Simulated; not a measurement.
# H₂ on a two-dimensional sheet of Ge of the honeycomb type: a line through an energy map

How does the energy of H₂ on a two-dimensional sheet of Ge of the honeycomb type (8 atoms of substrate and one adsorbate in a 2 × 2 cell) vary with height of the H2 axis above the plane of Ge1, at distance H9-H10 = 0.750 Å?

Method: DFT PBE+D3(BJ), scalar-relativistic, plane waves, PAW.

12 further runs of the same task are left out: 12 set aside as unsound or not needed. Runs told in other sessions of the task aren't counted.

### 1 The system as given

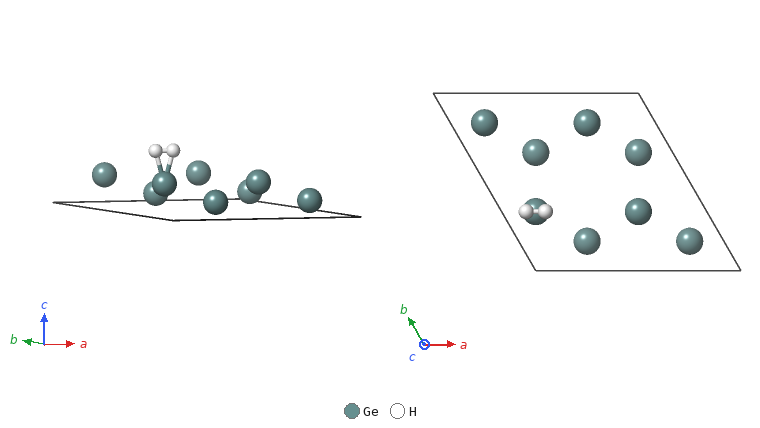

Start, viewed from the side (left, normal up) and from above (right); germanium teal, hydrogen white; 1×1 surface cells, with atoms on the cell's edges repeated; the outline under the slab is one cell, and the vacuum is left out.

Structure file:

```
CELL_PARAMETERS angstrom
8.04538 0.00000 0.00000
-4.02269 6.96750 0.00000
0.00000 0.00000 18.68426
ATOMIC_POSITIONS crystal
Ge 0.16667 0.33333 0.25071
Ge 0.16667 0.83333 0.25071
Ge 0.66667 0.33333 0.25071
Ge 0.66667 0.83333 0.25071
Ge 0.33333 0.16667 0.21408
Ge 0.33333 0.66667 0.21408
Ge 0.83333 0.16667 0.21408
Ge 0.83333 0.66667 0.21408
H 0.12006 0.33333 0.32617
H 0.21328 0.33333 0.32617
```

This is the geometry of the first run shown, built on a cell relaxed beforehand with the same method.

### 2 What is varied

Atoms count from 1 in the order of the input.

H2 lies flat over one site of a rigid substrate while its bond length and height are varied.

- distance H9-H10: 8 values from 0.650 to 2.650 Å
- height of the H2 axis above the plane of Ge1: 9 values from 0.45 to 3.60 Å

Nothing else is relaxed. Points are written as (first, second).

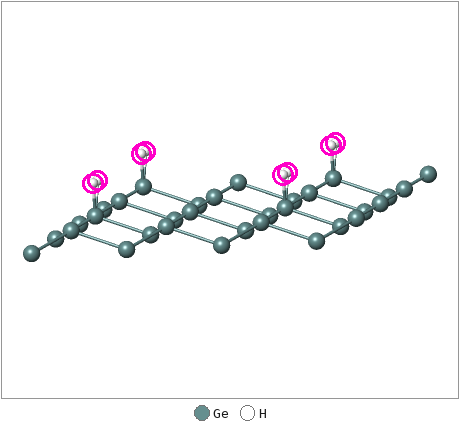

The geometry at (0.750 Å, 1.41 Å). Rings mark the moved atoms.

### 3 Point (0.750 Å, 1.41 Å)

The cell repeats along c, and a dipole correction in the vacuum removes the field between the copies.

File input.yaml:

```yaml
crystal:
  lattice:
    - [8.0453790286, 0.0, 0.0]
    - [-4.0226895143, 6.9675026219, 0.0]
    - [0.0, 0.0, 18.6842610465]
  atoms:
    - { symbol: Ge, position: [0.1666666667, 0.3333333333, 0.2507062514] }
    - { symbol: Ge, position: [0.1666666667, 0.8333333333, 0.2507062514] }
    - { symbol: Ge, position: [0.6666666667, 0.3333333333, 0.2507062514] }
    - { symbol: Ge, position: [0.6666666667, 0.8333333333, 0.2507062514] }
    - { symbol: Ge, position: [0.3333333333, 0.1666666667, 0.2140839282] }
    - { symbol: Ge, position: [0.3333333333, 0.6666666667, 0.2140839282] }
    - { symbol: Ge, position: [0.8333333333, 0.1666666667, 0.2140839282] }
    - { symbol: Ge, position: [0.8333333333, 0.6666666667, 0.2140839282] }
    - { symbol: H, position: [0.1200560597, 0.3333333333, 0.326170836] }
    - { symbol: H, position: [0.2132772737, 0.3333333333, 0.326170836] }
basis:
  ecutwfc: 420
kpoints:
  mp_grid: { grid: [6, 6, 1] }
hamiltonian:
  xc: pbe
  pseudopotentials: { kind: paw, paw: { folder: soft_1 } }
  dispersion: d3bj
scf:
  occupations: { method: gaussian, width: 0.1 }
output:
  forces: true
  eigenvalues: true
efield:
  axis: 3
  dipole_correction: true
  ramp_width: 0.04
```

The run is started by

```sh
dft run input.yaml --threads 2 --pin off --max-ram 6144MiB --backend cpu --events-out ev --progress --plain --runs-dir out
```

Output (excerpt; [...] marks lines left out):

```text
Warning: RAYON_NUM_THREADS=2 ignored (pool sized by the plan → 2); use --threads N
[...]
Pseudopotentials: kind: paw
Pseudopotential: Ge, paw, valence charge 14, recommended cutoff 420 eV (normal), <dir>
Pseudopotential: H, paw, valence charge 1, recommended cutoff 420 eV (normal), <dir>
Functional definition: PBE
[...]
Crystal: 10 atoms, lattice volume = 1047.369 Å³
Basis set: ecut = 420 eV, 20493 PW (Γ), exchange–correlation on 108×108×250 points (8 copies of the dense FFT grid, shifted against one another)
Bands: 69, of which v1, the nominal top of the filled ones, is band 57 counted from 1 (56 counted from 0)
Symmetry: 2 space group operations
Space group: Cm (ITA 8), of the structure as read, at distance tolerance 1.0e-4 Å
k-points: 13 of 36 (time reversal used)
[...]
SCF iter   1: F=—  HF=-34387.065652 eV  |F-HF|=—  |Δ(HF+E_count)|=         —  Δρ=1.87e-2  dr2=3.51e0  ethr=3.08e-3  p=0.000 e·Å  D=3.90e-7 V/Å  ΔV_dip=-0.00 eV  dr2_dipole=5.69e-2  V_vac-E_F(+/−)=5.54/5.54 eV  ⟨swp⟩=1.5  Hψ=5018  notcnv=0
[...]
SCF iter  10: F=-34386.177062 eV  HF=-34386.177062 eV  |F-HF|=4.87e-8  |Δ(HF+E_count)|=   2.93e-7  Δρ=1.43e-6  dr2=1.84e-8  ethr=8.77e-11  p=0.283 e·Å  D=4.89e-2 V/Å  ΔV_dip=-0.91 eV  dr2_dipole=7.65e-12  V_vac-E_F(+/−)=3.66/4.58 eV  ⟨swp⟩=15.9  Hψ=5051  notcnv=0
[...]
SCF converged after 10 iterations
Free energy (F): -34386.177062 eV
[...]
E sigma→0 (E₀):  -34386.177059 eV
Entropy (-TS):   -0.000007 eV (-0.001 meV/atom)
Fermi energy:    -1.872832 eV
Dipole field:    D = 0.048903 V/Å  (p = 0.283059 e·Å, saw-weighted, corrected)
Work function:   Φ+ = 3.6633 eV   Φ− = 4.5770 eV
Levels:          The Fermi level and band energies are counted from a zero that moves with the ramp; work functions are not
[...]
--- Forces (eV/Å), atoms counted from 1 ---
  atom   1  Ge     0.00000000     0.21275354    -7.54142812
  atom   2  Ge    -0.09367769    -0.13200791     0.29165863
  atom   3  Ge     0.00000000     0.22956902     0.36132800
  atom   4  Ge     0.09367769    -0.13200791     0.29165863
  atom   5  Ge     0.48320573    -0.31758241    -0.48654563
  atom   6  Ge     0.00000000     0.59924780    -0.41838226
  atom   7  Ge    -0.48320573    -0.31758241    -0.48654563
  atom   8  Ge     0.00000000    -0.01073348    -0.14999377
[...]
--- Band table (eV; the first three rows and the last of 13) ---
[...]
```

Wall time 95 s (2 threads of Arm Neoverse N1, shared host); peak memory 1.5 GiB.

From the log: gap on the mesh 0.51 eV (a mesh can miss band crossings, so it may be none); dipole along +c 0.283 e·Å per cell.

### 4 The run at (0.750 Å, 2.05 Å)

Changes to input.yaml since step 3:

```diff
@@ -14,4 +14,4 @@
     - { symbol: Ge, position: [0.8333333333, 0.6666666667, 0.2140839282] }
-    - { symbol: H, position: [0.1200560597, 0.3333333333, 0.326170836] }
-    - { symbol: H, position: [0.2132772737, 0.3333333333, 0.326170836] }
+    - { symbol: H, position: [0.1200560597, 0.3333333333, 0.3604242646] }
+    - { symbol: H, position: [0.2132772737, 0.3333333333, 0.3604242646] }
 basis:
```

The run is started by

```sh
dft run input.yaml --threads 2 --pin off --max-ram 6144MiB --backend cpu --events-out ev --progress --plain --runs-dir out
```

Output (excerpt; [...] marks lines left out):

```text
Warning: RAYON_NUM_THREADS=2 ignored (pool sized by the plan → 2); use --threads N
[...]
[... 4 set-up lines as earlier in the session ...]
[...]
Crystal: 10 atoms, lattice volume = 1047.369 Å³
Basis set: ecut = 420 eV, 20493 PW (Γ), exchange–correlation on 108×108×250 points (8 copies of the dense FFT grid, shifted against one another)
Bands: 69, of which v1, the nominal top of the filled ones, is band 57 counted from 1 (56 counted from 0)
[... 2 set-up lines as earlier in the session ...]
k-points: 13 of 36 (time reversal used)
[...]
SCF converged after 10 iterations
Free energy (F): -34388.483378 eV
[...]
E sigma→0 (E₀):  -34388.482193 eV
Entropy (-TS):   -0.002372 eV (-0.237 meV/atom)
Fermi energy:    -2.007690 eV
Dipole field:    D = 0.029116 V/Å  (p = 0.168529 e·Å, saw-weighted, corrected)
Work function:   Φ+ = 3.9785 eV   Φ− = 4.5225 eV
Levels:          The Fermi level and band energies are counted from a zero that moves with the ramp; work functions are not
[...]
--- Forces (eV/Å), atoms counted from 1 ---
  atom   1  Ge     0.00000000     0.02966438    -1.37186894
  atom   2  Ge    -0.01889286    -0.01871485     0.10290972
  atom   3  Ge     0.00000000     0.03506742     0.11467041
  atom   4  Ge     0.01889286    -0.01871485     0.10290972
  atom   5  Ge     0.13588950    -0.08197651    -0.19604514
  atom   6  Ge     0.00000000     0.15840824    -0.19382886
  atom   7  Ge    -0.13588950    -0.08197651    -0.19604514
  atom   8  Ge     0.00000000     0.00013799    -0.02658174
[...]
--- Band table (eV; the first three rows and the last of 13) ---
[...]
```

Run time: 72 s. Hardware: 2 threads of Arm Neoverse N1, shared host; peak memory 1.5 GiB.

From the log: work function 3.98 eV (top face), 4.52 eV (bottom face); gap on the mesh 0.20 eV, too small against the smearing to count; dipole along +c 0.169 e·Å per cell.

### 5 Grid point (0.750 Å, 2.60 Å)

Changes to input.yaml since step 4:

```diff
@@ -14,4 +14,4 @@
     - { symbol: Ge, position: [0.8333333333, 0.6666666667, 0.2140839282] }
-    - { symbol: H, position: [0.1200560597, 0.3333333333, 0.3604242646] }
-    - { symbol: H, position: [0.2132772737, 0.3333333333, 0.3604242646] }
+    - { symbol: H, position: [0.1200560597, 0.3333333333, 0.3898608047] }
+    - { symbol: H, position: [0.2132772737, 0.3333333333, 0.3898608047] }
 basis:
```

The run is started by

```sh
dft run input.yaml --threads 2 --pin off --max-ram 6144MiB --backend cpu --events-out ev --progress --plain --runs-dir out
```

Output (excerpt; [...] marks lines left out):

```text
Warning: RAYON_NUM_THREADS=2 ignored (pool sized by the plan → 2); use --threads N
[...]
[... 4 set-up lines as earlier in the session ...]
[...]
Crystal: 10 atoms, lattice volume = 1047.369 Å³
Basis set: ecut = 420 eV, 20493 PW (Γ), exchange–correlation on 108×108×250 points (8 copies of the dense FFT grid, shifted against one another)
Bands: 69, of which v1, the nominal top of the filled ones, is band 57 counted from 1 (56 counted from 0)
[... 2 set-up lines as earlier in the session ...]
k-points: 13 of 36 (time reversal used)
[...]
SCF converged after 8 iterations
Free energy (F): -34388.984059 eV
[...]
E sigma→0 (E₀):  -34388.981094 eV
Entropy (-TS):   -0.005930 eV (-0.593 meV/atom)
Fermi energy:    -2.146281 eV
Dipole field:    D = 0.011326 V/Å  (p = 0.065554 e·Å, saw-weighted, corrected)
Work function:   Φ+ = 4.2782 eV   Φ− = 4.4898 eV
Levels:          The Fermi level and band energies are counted from a zero that moves with the ramp; work functions are not
[...]
--- Forces (eV/Å), atoms counted from 1 ---
  atom   1  Ge     0.00000000     0.00546359    -0.34997219
  atom   2  Ge     0.00241326    -0.00021375     0.03184565
  atom   3  Ge     0.00000000    -0.00049387     0.03474442
  atom   4  Ge    -0.00241326    -0.00021375     0.03184565
  atom   5  Ge     0.01730213    -0.01075388    -0.05806215
  atom   6  Ge     0.00000000     0.02086616    -0.05769924
  atom   7  Ge    -0.01730213    -0.01075388    -0.05806215
  atom   8  Ge     0.00000000     0.00099482    -0.00156144
[...]
--- Band table (eV; the first three rows and the last of 13) ---
[...]
```

It took 64 s on 2 threads of Arm Neoverse N1, shared host; peak memory 1.5 GiB.

Read from this run: work function 4.28 eV (top face), 4.49 eV (bottom face); gap on the mesh 0.05 eV, too small against the smearing to count; dipole along +c 0.066 e·Å per cell.

### 6 The run at (0.750 Å, 3.00 Å)

Changes to input.yaml since step 5:

```diff
@@ -14,4 +14,4 @@
     - { symbol: Ge, position: [0.8333333333, 0.6666666667, 0.2140839282] }
-    - { symbol: H, position: [0.1200560597, 0.3333333333, 0.3898608047] }
-    - { symbol: H, position: [0.2132772737, 0.3333333333, 0.3898608047] }
+    - { symbol: H, position: [0.1200560597, 0.3333333333, 0.4112691975] }
+    - { symbol: H, position: [0.2132772737, 0.3333333333, 0.4112691975] }
 basis:
```

The run is started by

```sh
dft run input.yaml --threads 2 --pin off --max-ram 6144MiB --backend cpu --events-out ev --progress --plain --runs-dir out
```

Output (excerpt; [...] marks lines left out):

```text
Warning: RAYON_NUM_THREADS=2 ignored (pool sized by the plan → 2); use --threads N
[...]
[... 4 set-up lines as earlier in the session ...]
[...]
Crystal: 10 atoms, lattice volume = 1047.369 Å³
Basis set: ecut = 420 eV, 20493 PW (Γ), exchange–correlation on 108×108×250 points (8 copies of the dense FFT grid, shifted against one another)
Bands: 69, of which v1, the nominal top of the filled ones, is band 57 counted from 1 (56 counted from 0)
[... 2 set-up lines as earlier in the session ...]
k-points: 13 of 36 (time reversal used)
[...]
SCF converged after 8 iterations
Free energy (F): -34389.085254 eV
[...]
E sigma→0 (E₀):  -34389.082138 eV
Entropy (-TS):   -0.006231 eV (-0.623 meV/atom)
Fermi energy:    -2.193276 eV
Dipole field:    D = 0.004951 V/Å  (p = 0.028656 e·Å, saw-weighted, corrected)
Work function:   Φ+ = 4.3833 eV   Φ− = 4.4759 eV
Levels:          The Fermi level and band energies are counted from a zero that moves with the ramp; work functions are not
[...]
--- Forces (eV/Å), atoms counted from 1 ---
  atom   1  Ge     0.00000000     0.00198140    -0.10877263
  atom   2  Ge     0.00343457     0.00108993     0.01483735
  atom   3  Ge     0.00000000    -0.00293836     0.01587498
  atom   4  Ge    -0.00343457     0.00108993     0.01483735
  atom   5  Ge     0.00092499    -0.00090551    -0.02094043
  atom   6  Ge     0.00000000     0.00193991    -0.02097802
  atom   7  Ge    -0.00092499    -0.00090551    -0.02094043
  atom   8  Ge     0.00000000     0.00080053     0.00071919
[...]
--- Band table (eV; the first three rows and the last of 13) ---
[...]
```

Wall time 65 s (2 threads of Arm Neoverse N1, shared host); peak memory 1.5 GiB.

This gives work function 4.38 eV (top face), 4.48 eV (bottom face); gap on the mesh 15 meV, too small against the smearing to count; dipole along +c 0.029 e·Å per cell.

### 7 Grid point (0.750 Å, 3.60 Å)

Changes to input.yaml since step 6:

```diff
@@ -14,4 +14,4 @@
     - { symbol: Ge, position: [0.8333333333, 0.6666666667, 0.2140839282] }
-    - { symbol: H, position: [0.1200560597, 0.3333333333, 0.4112691975] }
-    - { symbol: H, position: [0.2132772737, 0.3333333333, 0.4112691975] }
+    - { symbol: H, position: [0.1200560597, 0.3333333333, 0.4433817867] }
+    - { symbol: H, position: [0.2132772737, 0.3333333333, 0.4433817867] }
 basis:
```

The run is started by

```sh
dft run input.yaml --threads 2 --pin off --max-ram 6144MiB --backend cpu --events-out ev --progress --plain --runs-dir out
```

Output (excerpt; [...] marks lines left out):

```text
Warning: RAYON_NUM_THREADS=2 ignored (pool sized by the plan → 2); use --threads N
[...]
[... 4 set-up lines as earlier in the session ...]
[...]
Crystal: 10 atoms, lattice volume = 1047.369 Å³
Basis set: ecut = 420 eV, 20493 PW (Γ), exchange–correlation on 108×108×250 points (8 copies of the dense FFT grid, shifted against one another)
Bands: 69, of which v1, the nominal top of the filled ones, is band 57 counted from 1 (56 counted from 0)
[... 2 set-up lines as earlier in the session ...]
k-points: 13 of 36 (time reversal used)
[...]
SCF converged after 8 iterations
Free energy (F): -34389.110244 eV
[...]
E sigma→0 (E₀):  -34389.107110 eV
Entropy (-TS):   -0.006268 eV (-0.627 meV/atom)
Fermi energy:    -2.221086 eV
Dipole field:    D = 0.001159 V/Å  (p = 0.006710 e·Å, saw-weighted, corrected)
Work function:   Φ+ = 4.4460 eV   Φ− = 4.4677 eV
Levels:          The Fermi level and band energies are counted from a zero that moves with the ramp; work functions are not
[...]
--- Forces (eV/Å), atoms counted from 1 ---
  atom   1  Ge     0.00000000     0.00062540    -0.00197750
  atom   2  Ge     0.00165435     0.00048882     0.00683931
  atom   3  Ge     0.00000000    -0.00143309     0.00688318
  atom   4  Ge    -0.00165435     0.00048882     0.00683931
  atom   5  Ge    -0.00182682     0.00085004    -0.00405702
  atom   6  Ge     0.00000000    -0.00158787    -0.00425183
  atom   7  Ge     0.00182682     0.00085004    -0.00405702
  atom   8  Ge     0.00000000     0.00044039    -0.00027037
[...]
--- Band table (eV; the first three rows and the last of 13) ---
[...]
```

Run time: 67 s. Hardware: 2 threads of Arm Neoverse N1, shared host; peak memory 1.5 GiB.

From the log: work function 4.45 eV (top face), 4.47 eV (bottom face); gap on the mesh 3 meV, too small against the smearing to count; dipole along +c 0.007 e·Å per cell.

### 8 The line in numbers

| height of the H2 axis above the plane of Ge1 (Å) | step | energy (eV) | slope (eV per Å) | band gap on the k-mesh (eV) | dipole moment (e·Å) |
| --- | --- | --- | --- | --- | --- |
| 1.09 | – | 8.40 | −31.5 | 0.51 | 0.25 |
| 1.41 | 3 | 2.93 | −8.1 | 0.51 | 0.28 |
| 1.73 | – | 1.35 | −3.0 | 0.42 | 0.25 |
| 2.05 | 4 | 0.63 | −1.7 | 0.20 | 0.17 |
| 2.60 | 5 | 0.13 | −0.4 | 0.05 | 0.07 |
| 3.00 | 6 | 0.025 | −0.1 | 0.02 | 0.03 |
| 3.60 | 7 | 0.00 | 0.0 | 0.00 | 0.01 |

Energies count from the lowest point of the line. Rows without a step come from runs not printed here or follow by symmetry. Slopes come from the forces (and the stress, where the cell changes), not from differences of energies.

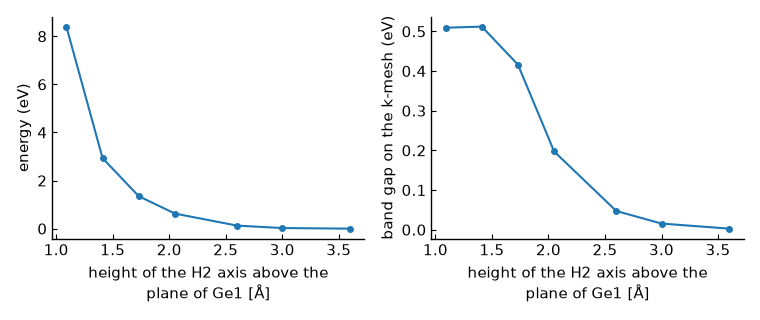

Energy and band gap on the k-mesh along the line.

What this shows: The lowest point computed is at the end of the line, 3.60 Å, but the slope there points inward, so the minimum lies between it and the next point. The highest point computed, at 1.09 Å, lies 8.40 eV above the lowest. This is one cut through a surface in two coordinates; it holds the lowest point sampled, which need not be a minimum. The gap on the mesh closes on part of the grid. The runs have no spin polarisation; an open-shell atom or a torn bond's fragment regains its moment more than about 2.3 Å from its partners, so points where that holds lie too high, by up to some tenths of an eV; an intact closed-shell molecule is not affected.
